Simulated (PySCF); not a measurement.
# Run report: C₆H₅NO₂, NMR shielding calculation

- system: C₆H₅NO₂, SMILES O=[N+]([O-])c1ccccc1
- method: GIAO WP04/pcSseg-2 NMR shielding, non-relativistic, IEF-PCM chloroform (PySCF 2.14.0)

The geometry comes from this level: PBE0-D3(BJ)/def2-TZVP. Figures and captions count atoms from 1; the log counts them from 0 in places.

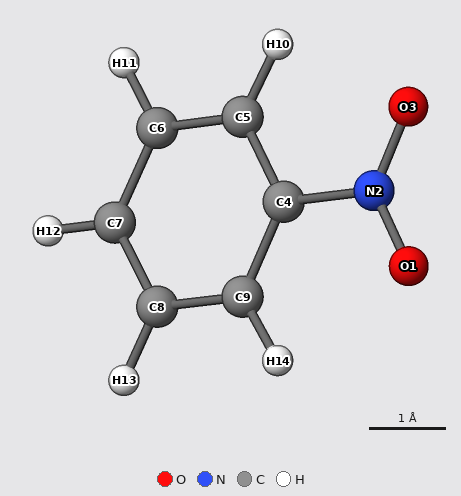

The structure as given in the input (ball-and-stick view, seen at an oblique angle; atoms are numbered from 1 in the order of the input).

## Input
```
{"job": {"kind": "nmr", "xc": "WP04", "basis": "pcSseg-2", "pop": false, "solvent": "chloroform"}, "charge": 0, "multiplicity": 1}
O      2.820607    -1.039908    -0.612831
N      2.301663    -0.011521    -0.236259
O      2.897177     1.010830     0.026162
C      0.842328    -0.004298    -0.086846
C      0.220459     1.157767     0.335347
C     -1.157135     1.156074     0.473517
C     -1.884290     0.007528     0.191788
C     -1.239427    -1.147269    -0.230054
C      0.137494    -1.160347    -0.373231
H      0.817225     2.034349     0.546199
H     -1.664278     2.054921     0.802270
H     -2.962325     0.012245     0.302105
H     -1.810152    -2.041538    -0.448548
H      0.671978    -2.041704    -0.699646
```

The first line tells a small driver script what to run in PySCF; the rest is the geometry in Å.

Hardware: 2 CPU threads, shared host.

Launched with:
```bash
OMP_NUM_THREADS=2 python <driver script> task.json out
```

## Output
```
coarse grid: 12856 points
cycle   1  E = -446.1682321737  dE =  1.895e+00  |g| = 1.463e+00  |ddm| = 3.101e+00
cycle   2  E = -445.2071083050  dE =  9.611e-01  |g| = 2.798e+00  |ddm| = 2.799e+00
cycle   3  E = -446.5190419642  dE = -1.312e+00  |g| = 2.598e-01  |ddm| = 2.031e+00
cycle   4  E = -446.5293161972  dE = -1.027e-02  |g| = 1.586e-01  |ddm| = 3.281e-01
cycle   5  E = -446.5351885355  dE = -5.872e-03  |g| = 5.737e-02  |ddm| = 1.384e-01
cycle   6  E = -446.5359774216  dE = -7.889e-04  |g| = 9.695e-03  |ddm| = 4.534e-02
cycle   7  E = -446.5359909602  dE = -1.354e-05  |g| = 6.306e-03  |ddm| = 8.205e-03
cycle   8  E = -446.5359977113  dE = -6.751e-06  |g| = 2.225e-03  |ddm| = 4.291e-03
final grid: 127520 points
cycle   9  E = -446.5451668332  dE = -1.599e-04  |g| = 1.149e-02  |ddm| = 1.162e-01
cycle  10  E = -446.5450709291  dE =  9.590e-05  |g| = 2.519e-02  |ddm| = 2.382e-02
cycle  11  E = -446.5451879188  dE = -1.170e-04  |g| = 6.037e-03  |ddm| = 1.597e-02
cycle  12  E = -446.5451949622  dE = -7.043e-06  |g| = 1.501e-03  |ddm| = 4.226e-03
cycle  13  E = -446.5451953056  dE = -3.434e-07  |g| = 5.307e-04  |ddm| = 1.104e-03
cycle  14  E = -446.5451953532  dE = -4.759e-08  |g| = 1.839e-04  |ddm| = 3.847e-04
cycle  15  E = -446.5451953605  dE = -7.336e-09  |g| = 4.590e-05  |ddm| = 1.471e-04
cycle  16  E = -446.5451953610  dE = -4.407e-10  |g| = 1.990e-05  |ddm| = 4.352e-05
```

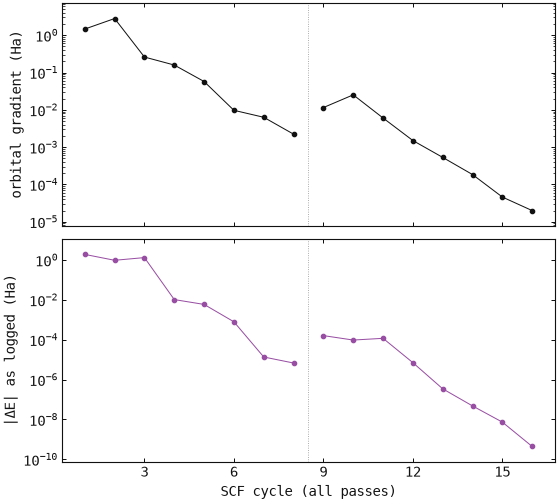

Convergence of the self-consistent field: orbital gradient and size of the energy change against the SCF cycle. The dotted line marks the change from a coarse to the final integration grid. The first 8 cycles use a coarse grid, the final grid takes over at cycle 9, and the field converges after 16 cycles in all.

```
converged SCF energy = -446.5451953610

GIAO shielding tensors (ppm)
atom      isotropic    diamagn.    paramagn.     s11        s22        s33       span
  0 O     -295.057     394.936    -689.992   -636.391   -429.284    180.504    816.895
  1 N     -160.156     307.185    -467.341   -290.484   -219.561     29.577    320.060
  2 O     -294.945     394.945    -689.890   -636.114   -429.262    180.542    816.656
  3 C       12.425     262.167    -249.741    -61.100      7.867     90.509    151.610
  4 C       39.685     256.640    -216.955    -56.631      8.146    167.540    224.171
  5 C       35.677     254.122    -218.445    -73.615     16.434    164.212    237.826
  6 C       27.389     254.203    -226.814    -90.288      7.054    165.403    255.690
  7 C       35.671     254.147    -218.476    -73.656     16.460    164.210    237.866
  8 C       39.644     256.621    -216.977    -56.685      8.107    167.511    224.195
  9 H       23.271      31.275      -8.004     19.594     23.080     27.139      7.545
 10 H       24.154      30.068      -5.914     20.813     24.050     27.598      6.785
 11 H       23.923      29.364      -5.440     20.998     23.135     27.636      6.638
 12 H       24.152      30.068      -5.916     20.815     24.045     27.596      6.780
 13 H       23.267      31.274      -8.007     19.582     23.077     27.142      7.560
```

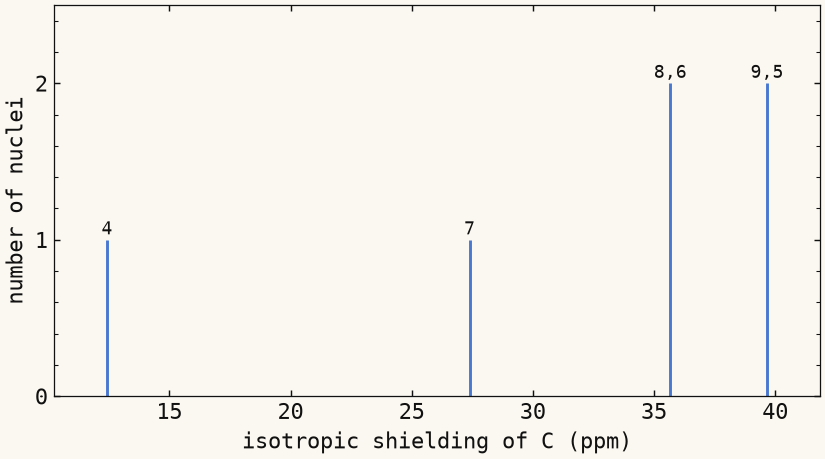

Isotropic shieldings of the carbon nuclei in this fixed geometry, labelled by atom number; shielding grows to the right, so chemical shift grows to the left. The least shielded is C4 (12.4 ppm), the most shielded C5 (39.7 ppm).

## Results in brief

```tsv
quantity	value
outcome	converged
total energy	−446.545195 hartree
HOMO	−9.01 eV
LUMO	−4.86 eV
dipole moment	5.95 D
isotropic shielding, O	−295.1 to −294.9 ppm
isotropic shielding, N	−160.2 ppm
isotropic shielding, C	12.4 to 39.7 ppm
isotropic shielding, H	23.3 to 24.2 ppm
wall time	67 s (CPU time 2.5 min)
peak memory	2.6 GiB
```

Hardware used: 2 threads of Intel Xeon Platinum 8259CL. The machine was shared with other jobs.
